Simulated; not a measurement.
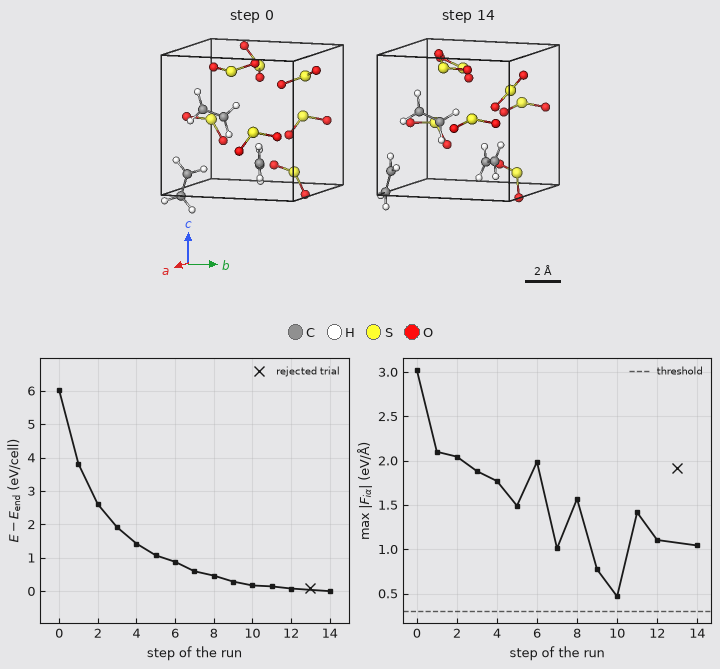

First and last geometry of a relaxation of an amorphous cell of composition H₂CSO₂, with the history of the run. Style: ball-and-stick. Shown: the cell of the calculation, slightly off an axis.

The cell holds 3 C2H4 + 6 SO2. The run prepares the start of a later molecular dynamics calculation, from a guessed geometry.

Level of theory: DFT PBE-D3(BJ), scalar-relativistic, plane waves, PAW. (plane-wave cutoff 420 eV; k-point mesh 1 × 1 × 1; occupations fermi dirac; smearing width 0.05 eV; no spin polarisation; atoms relaxed in a fixed cell; force threshold 0.3 eV/Å; at most 15 steps)

Question: Read the history and describe the run.

Answer: The relaxation stopped without meeting its thresholds, so the last structure isn't shown to be converged. It used up its limit of 15 steps. The largest move is that of an H atom, 1.58 Å along [−2 3 0]. By element the largest moves are H 1.58 Å, O 1.39 Å, C 1.18 Å, S 1.08 Å. The lattice vectors keep their values. Among the contacts that change: O–S 2.306 → 3.618 Å, S–S 2.880 → 3.786 Å, O–S 1.477 → 1.454 Å, C–H 1.085 → 1.097 Å. Among the angles between lasting bonds that change: O–S–O 119.8° → 116.0°, O–S–O 119.8° → 116.9°. Over 13 accepted moves (14 points after the start) the energy falls by 6.023 eV per cell of the calculation. The largest force component goes from 3 to 1 eV/Å. The line search rejected the trial step at point 13 of the run, counted from 0. Cost: 57 s on 1 thread of Intel(R) Xeon(R) Platinum 8488C (Sapphire Rapids), with other jobs on the host, peak memory 0.59 GiB.

```
step  E − E(0), meV/atom  largest force component, eV/Å      note
   0                0.00                         3.0247          
   1              -61.46                         2.0998          
   2              -95.00                         2.0448          
   3             -114.19                         1.8813          
   4             -127.75                         1.7696          
   5             -137.54                         1.4908          
   6             -142.91                         1.9861          
   7             -150.78                         1.0092          
   8             -154.39                         1.5684          
   9             -159.35                         0.7715          
  10             -162.58                         0.4672          
  11             -163.35                         1.4154          
  12             -165.14                         1.1042          
  13             -164.39                         1.9180  rejected
  14             -167.31                         1.0423
```

Limits of the set-up: the program's low-accuracy preset was used; the periodic images lie only 8.2 Å apart, so the values are limited by the cell's size.
